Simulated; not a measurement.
# Si2 (disilicon): UPBE0/3-21G

What is the electronic atomisation energy of Si2 (disilicon) at UPBE0/3-21G? 

The results are computed with an electronic-structure code.

65 further runs of the same task are left out: 32 that didn't finish, 33 set aside as unsound or not needed.

## Step 1: The molecule

Si2: 2 atoms, total charge 0, spin state triplet. As SMILES, `[Si]=[Si]`. The coordinates come from a GFN2-xTB relaxation.

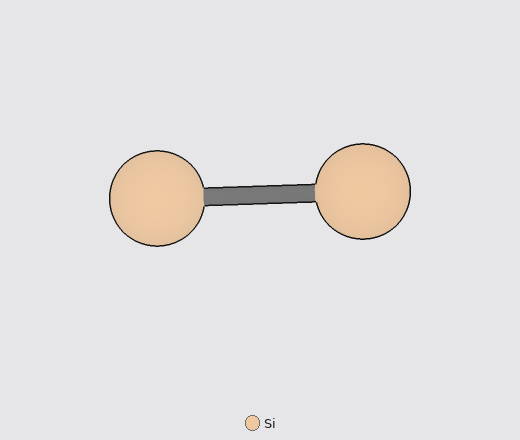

Viewed from a chosen angle; silicon light orange.

## Step 2: The energy at UPBE0/3-21G

job.yaml reads:

```yaml
crystal:
  periodic: [false, false, false]
  atoms:
    - {symbol: Si, position_ang: [0.000000, 0.000000, 0.000000]}
    - {symbol: Si, position_ang: [0.000000, 0.000000, 2.174210]}
basis:
  gaussian: {orbitals: 3-21G.json}
magnetization: {spin_polarized: true, initial_magnetization: 2}
hamiltonian: {xc: pbe0}
accuracy: high
```

The basis set 3-21G is read from a file made from the Basis Set Exchange's data (not shown).

Started as:

```
$ dft run job.yaml --threads 1 --pin off --max-ram 2610MiB --events-out events.jsonl --progress --plain --runs-dir runs
```

Log:

```text
Warning: RAYON_NUM_THREADS=1 ignored (pool sized by the plan → 1); use --threads N
Functional definition: PBE0
  name "PBE0"
  parameter a = 0.25
  parameter kappa = 0.804
  parameter beta = 0.06672455060314922
  exchange = (1 - a)*pbe_x(kappa = kappa, mu = beta*pi^2/3) + a*exact_x
  correlation = pbe_c(beta = beta)
528 factors; integrals over basis functions are off by at most 2.8e-9 eV
mean field evaluation 1: about -15661.4706 eV, gradient 2.0e0 eV
mean field evaluation 2: about -15661.5187 eV, gradient 6.7e-1 eV
mean field evaluation 4: about -15661.5269 eV, gradient 1.3e-1 eV
mean field evaluation 8: about -15661.5272 eV, gradient 5.3e-4 eV
mean field evaluation 16: about -15661.5272 eV, gradient 1.9e-7 eV
mean field evaluation 32: about -15661.5272 eV, gradient 7.2e-9 eV
mean field -15661.52723321 eV, -575.5505100560 hartree, gradient 9.8e-9 eV, S^2 2.003979; 3 other end points of the search recorded, 0 dependent functions left out
reference -15661.52723475 eV, -575.5505101126 hartree; 15, 13 occupied and 11, 13 virtual orbitals, 528 factors
Total energy: -15661.52723475 eV, -575.5505101126 hartree
```

Wall time 2.9 s (1 thread of Arm Neoverse V1, shared host); peak memory 0.12 GiB.

## Step 3: The Si atom at the same level

job.yaml, as its differences from that of step 2:

```diff
@@ -4,3 +4,2 @@
     - {symbol: Si, position_ang: [0.000000, 0.000000, 0.000000]}
-    - {symbol: Si, position_ang: [0.000000, 0.000000, 2.174210]}
 basis:
```

The basis set 3-21G is read from a file made from the Basis Set Exchange's data (not shown).

Run the same way, it converges to -287.72689 Eh (log not shown).

## Step 4: Outcome

At UPBE0/3-21G:

| quantity | value |
| --- | --- |
| molecule: total energy | -575.55051 Eh |
| molecule: ⟨S²⟩ | 2.004 |
| Si atom: total energy | -287.72689 Eh |
| Si atom: ⟨S²⟩ | 2.000 |
| electronic atomisation energy | 2.632 eV |

Taking the molecule apart into free atoms costs 2.63 eV (254 kJ/mol), before zero-point energy and without spin-orbit coupling. The basis has no polarisation functions, which makes bonds too weak.
